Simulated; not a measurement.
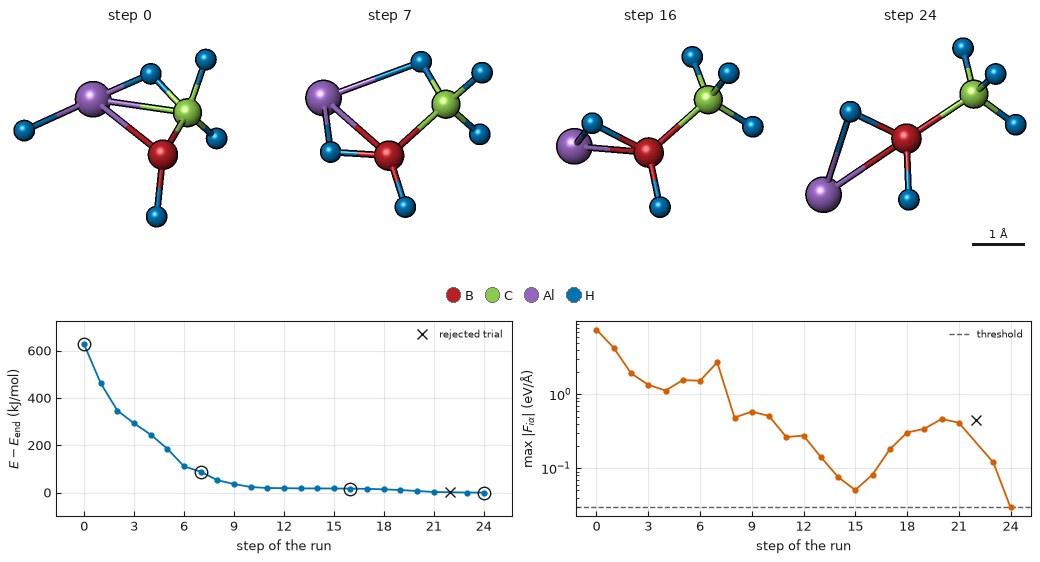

Frames of a relaxation of CH5AlB (multiplicity 2), marked on the history of the run. The picture is a ball-and-stick view, seen at a tilt.

The calculation used an electronic-structure code, UKS PBE-D4/def2-SVP. Settings: force threshold 0.03 eV/Å; at most 250 steps.

> Describe the path.

Over 23 accepted moves (24 points after the start) the energy falls by 626.2 kJ/mol. Largest force component: 7.5 eV/Å at the start, 0.029 eV/Å at the end. The line search rejected the trial step at point 22 of the run, counted from 0. The Al atom moves most after the best rigid fit: 2.08 Å. Largest moves by element: Al 2.08 Å, B 1.24 Å, H 1.22 Å, C 0.38 Å. Among the contacts that change: Al–H 1.334 → 3.893 Å, B–H 3.020 → 1.260 Å, Al–C 2.007 → 3.531 Å, Al–B 2.638 → 2.108 Å. Bonds break, among them: Al–H (1.33 → 3.89 Å). Among the angles between lasting bonds that change: H–C–H 65.7° → 106.6°, H–C–H 118.7° → 108.0°, B–C–H 119.5° → 110.7°. Among other motions, groups turn about Al–B by about 55°. From step 0 to 7: an H atom moves most (1.16 Å), energy −537.7 kJ/mol. From step 7 to 16: the Al atom moves most (0.75 Å), energy −71.5 kJ/mol. From step 16 to 24: the Al atom moves most (0.95 Å), energy −16.9 kJ/mol.

A run of the calculation behind this (8 atoms in its input) took 78 s (wall time) on 2 threads of Arm Neoverse N1. The command was `dft run in.yaml --threads 2 --pin off --events-out ev --progress --plain --max-ram 4352MiB`. The host was shared, and the program was a development build.
